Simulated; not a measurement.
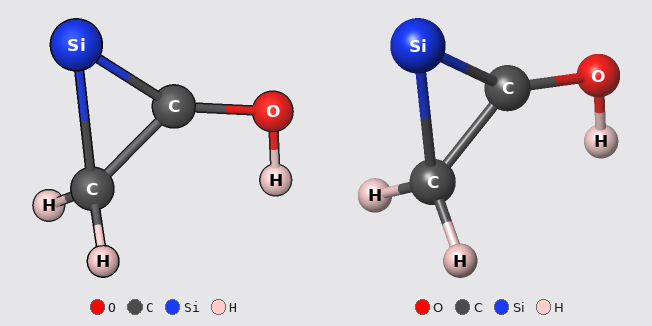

Figure made from data computed with an electronic-structure code.

The same structure drawn twice, from different directions.

Charge −1, singlet.

Identify the structure.

Formula C2H3OSi(-). The point group is Cs. Coordination, clear cases only: 1 O bent.

The PBE0-D4/def2-TZVPD run behind this (7 atoms in its input) took 26 s (wall time) on 2 threads of Arm Neoverse V2. The host was shared, so the time is rough. The program was a development build.
